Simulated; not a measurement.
# HfCrSi: from a guess to a relaxed structure, part 2 of 2

The task: take a trial cell of HfCrSi to zero force and stress.

DFT PBE, scalar-relativistic, plane waves, PAW. Earlier steps stand in the parts before.

### 4 Relaxation on the finer mesh

The end of the coarse run is made exact in the group found at a tolerance of 0.06 Å and reduced to its primitive cell.

input.yaml

```yaml
crystal:
  lattice:
    - [4.408922359, 0.0, 0.0]
    - [-2.2044611795, 3.8182387662, 0.0]
    - [0.0, 0.0, 5.1678324062]
  atoms:
    - { symbol: Hf, position: [0.6666666667, 0.3333333333, 0.0] }
    - { symbol: Cr, position: [0.3333333333, 0.6666666667, 0.0], spin: 3.08 }
    - { symbol: Si, position: [0.6666666667, 0.3333333333, 0.5], spin: -0.2 }
basis:
  ecutwfc: 420
kpoints:
  mp_grid: { grid: [12, 12, 10] }
hamiltonian:
  xc: pbe
scf:
  occupations: { method: gaussian, width: 0.1 }
output:
  forces: true
  stress: true
  eigenvalues: true
  populations: true
  write_density: true
  write_potential: true
  elf: true
  volumetric_format: npy
magnetization:
  spin_polarized: true
relax:
  adjacent_minimum: "off"
  f_tol: 0.01
  max_steps: 80
  cell: { stress_tol: 0.05 }
```

Command:

```sh
$ dft run input.yaml --threads 1 --pin off --max-ram 2560MiB --backend cpu --events-out ev --progress --plain --runs-dir out
```

The program printed, cut to the lines that bear on the results:

```text
Warning: RAYON_NUM_THREADS=1 ignored (pool sized by the plan → 1); use --threads N
[...]
Pseudopotentials: kind: paw
Pseudopotential: Hf, paw, valence charge 26, recommended cutoff 420 eV (normal), Hf.paw
Pseudopotential: Cr, paw, valence charge 14, recommended cutoff 420 eV (normal), Cr.paw
Pseudopotential: Si, paw, valence charge 4, recommended cutoff 420 eV (normal), Si.paw
Functional definition: PBE
[...]
Crystal: 3 atoms, lattice volume = 86.997 Å³
Basis set: ecut = 420 eV, 1727 PW (Γ), exchange–correlation on 60×60×72 points (8 copies of the dense FFT grid, shifted against one another)
Bands: 29, of which v1, the nominal top of the filled ones, is band 22 counted from 1 (21 counted from 0)
Symmetry: 12 space group operations
Space group: P-6m2 (ITA 187), of the structure as read, at distance tolerance 4.4e-5 Å
[...]
  P = ⅓ Tr σ = -0.0004 GPa (-0.004 kbar)
--- Band table (eV; the first three rows and the last of 228) ---
[...]
--- Relaxed structure (3 steps of the walk, 3 accepted, 1 SCFs on fresh bases) ---
  F+E_penalty+E_count = -19729.27452191 eV   max|allowed force component| = 2.822e-16 eV/Å   (the final SCF, on the basis selected at the relaxed cell)
  cell:  # Å, volume = 86.0117 Å³
    - [4.387535197796337, -2.0440915457305424e-33, -2.0440915457305424e-33]
    - [-2.1937675988981686, 3.7997169412900096, -4.602277001332064e-19]
    - [-2.3959420627383576e-33, -6.2289965835323e-19, 5.159237462299276]
  atoms:
    - { symbol: Hf, position: [0.6666666666666666, 0.3333333333333333, 6.018531076210112e-36] }
    - { symbol: Cr, position: [0.3333333333333333, 0.6666666666666666, 7.222237291452134e-35] }
    - { symbol: Si, position: [0.6666666666666666, 0.3333333333333333, 0.5000000000000001] }
--- Löwdin populations: 3 sites ---
  site symbol       q [e]    m [muB]
     0     Hf     25.8434    -0.3996
     1     Cr     13.8398     3.2093
     2     Si      4.2044    -0.3696
  spilling = 0.002553 (of n_electrons = 44.000000)
```

Run time: 10 min. Hardware: 1 thread of Intel Xeon at 2.50GHz (Skylake/Cascade Lake), shared host; peak memory 0.73 GiB.

The steps of the relaxation:

| step | energy from step 1 (eV/cell) | largest force component (eV/Å) | pressure (GPa) | volume (Å³) |
| --- | --- | --- | --- | --- |
| 1 | 0.0000 | 0.0000 | -0.31 | 87.00 |
| 2 | -0.0009 | 0.0000 | -0.05 | 86.34 |
| 3 | -0.0011 | 0.0000 | 0.00 | 86.01 |
| 4 | -0.0010 | 0.0000 | 0.00 | 86.01 |

Step 1 is the start. Step 4 repeats the geometry before it on a plane-wave basis chosen anew for that cell, so its energy need not be comparable with the rows above.

|  | before | after | change |
| --- | --- | --- | --- |
| a (Å) | 4.409 | 4.388 | -0.5 % |
| b (Å) | 4.409 | 4.388 | -0.5 % |
| c (Å) | 5.168 | 5.159 | -0.2 % |
| volume (Å³/atom) | 29.00 | 28.67 | -1.1 % |
| shortest distance (Å) | 2.545 | 2.533 | -0.5 % |
| space group (0.01 Å) | P-6m2 | P-6m2 | same |

Forces and stress were held to the start's 12 operations: a distortion of lower symmetry was not tested.

Per atom:

```tsv
atom	moment in the atom's sphere (μB)	Löwdin electrons
Hf1	-0.12	25.84
Cr2	2.74	13.84
Si3	-0.18	4.20
```

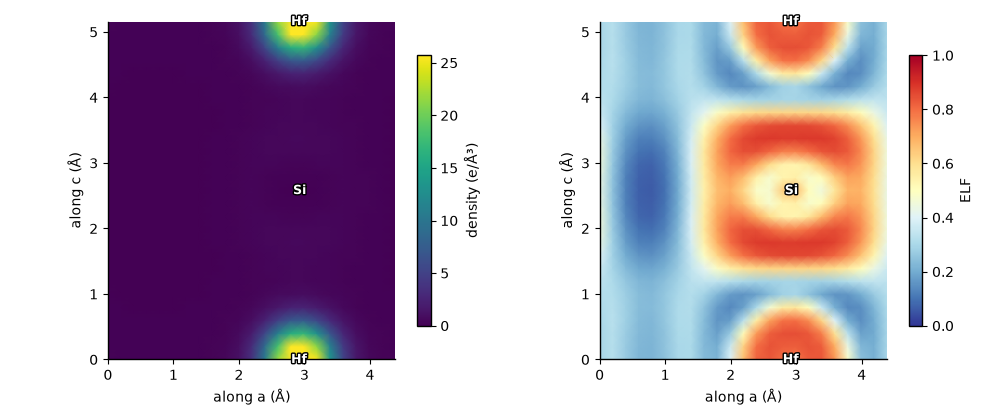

Density (left) and ELF (right) in a lattice plane of the grid's cell (edges 4.39 and 5.16 Å, at 0.333 of the third edge), which holds Hf and Si. Only atoms in the plane are labelled; the density scale stops at 25.71 e/Å³. Both are smooth fields of the valence electrons: close to the nuclei they are not physical.

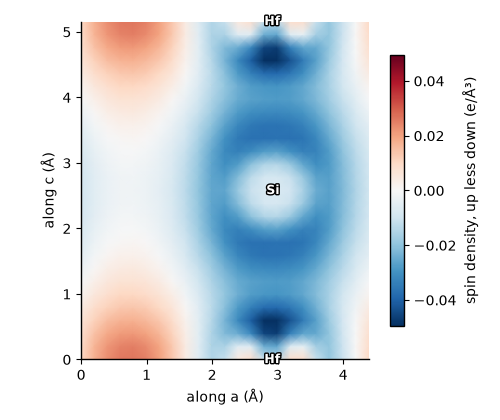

Spin density in a lattice plane of the grid's cell (edges 4.39 and 5.16 Å, at 0.333 of the third edge), which holds Hf and Si.

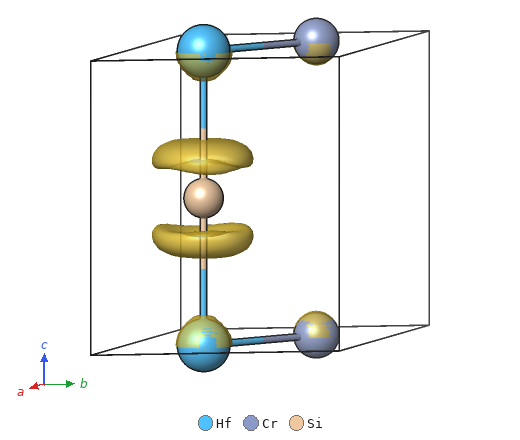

Surface of ELF = 0.83, drawn in one cell.

Outside the cores ELF peaks at 0.89 on the Si–Hf line, 0.9 Å from Si.

### 5 Outcome

What follows sums up all 2 parts. Changes of volume or cell count from the first structure of part 1.

| quantity | value |
| --- | --- |
| symmetry at the end (tolerance 0.05 Å) | space group P-6m2 (No. 187) |
| conventional cell | a = 4.388 Å, b = 4.388 Å, c = 5.159 Å, α = 90.00°, β = 90.00°, γ = 120.00° |
| volume | 28.67 Å³/atom |
| energy over the elements | +1.88 eV/atom |
| gap on the mesh | none (metal) |
| total moment | 2.46 μB/cell |

**Reading.** The space group P-6m2 (No. 187) is kept, and the volume per atom grows by 72.7 % from the first guess. With a positive formation energy it can't be a ground state. No finished test with a distortion of lower symmetry is shown, so the end may be a saddle point. Spin-orbit coupling is left out for Hf. Other magnetic orders were not searched.
